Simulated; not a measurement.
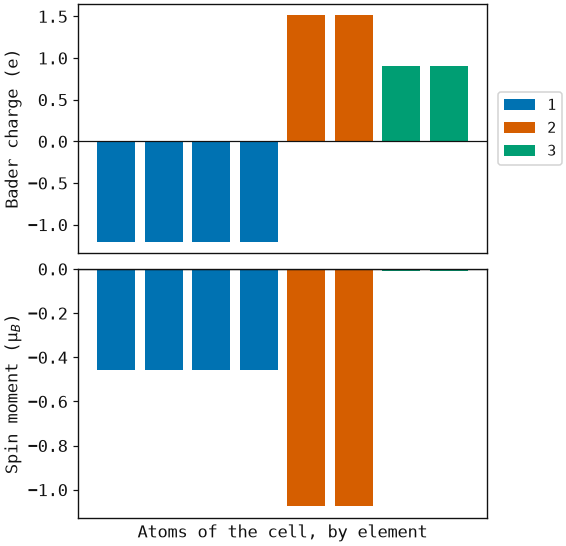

Bader charges of the atoms (positive: electrons lost), with their spin moments below.

The material is LiCuO₂, space group R-3m (No. 166), 8 atoms in the cell; a = 5.21 Å, b = 2.81 Å, c = 6.56 Å, α = 115.42°, β = 124.26°, γ = 90.00°.

Level of theory: DFT with r2SCAN, PAW plane waves, spin-polarised, 5×7×4 k mesh, 500 eV cutoff, cold smearing of 0.068 eV.

> Which number is which element?

1 is O; 2 is Cu; 3 is Li. The Bader charges are Cu +1.51 e, Li +0.91 e and O −1.21 e.

The structure was built from a prototype or by substitution, so it need not be a known phase. The atoms aren't at rest in this cell (largest force 6.7 eV/Å), so the relaxed material can differ. The cell is at 44 GPa in this functional.

Cost: the run behind this (8 atoms in its input) needed 2.8 min on one thread (processor not recorded). The program was a development build.
